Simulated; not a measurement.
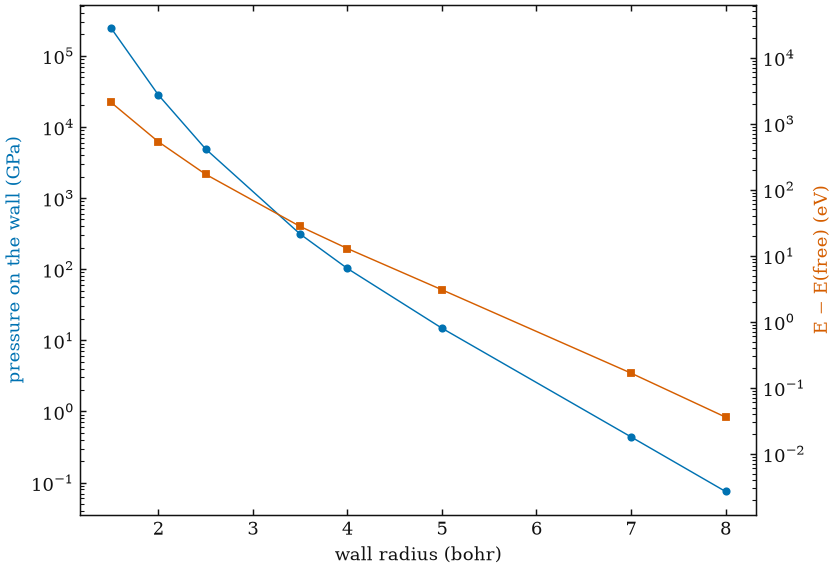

Rf⁺ (Z = 104, 103 electrons) in the configuration [Rn] 5f14 6d1 7s2. It is put inside a hard spherical wall of varying radius. All numbers are computed, not measured: scalar-relativistic Kohn-Sham, LDA (Slater exchange, Perdew-Wang correlation), spin-unpolarised, spherical densities, finite nucleus (the in-house radial solver). The plot shows the pressure on the wall (left axis) and the energy above the free species (right axis).

Read the pressure and the energy cost of confinement.

Answer. The pressure grows from 0.075 GPa at 8 bohr through 100 GPa at 4 bohr to 250000 GPa at 1.5 bohr, and the energy above the free species from 0.0358 eV through 12.8 eV to 2094 eV. The pressure is −dE/dV with V = 4πR³/3.

Cost: 10 timed runs behind this took 0.18 to 0.22 s of wall time each (median 0.2 s), on one thread (processor not recorded).
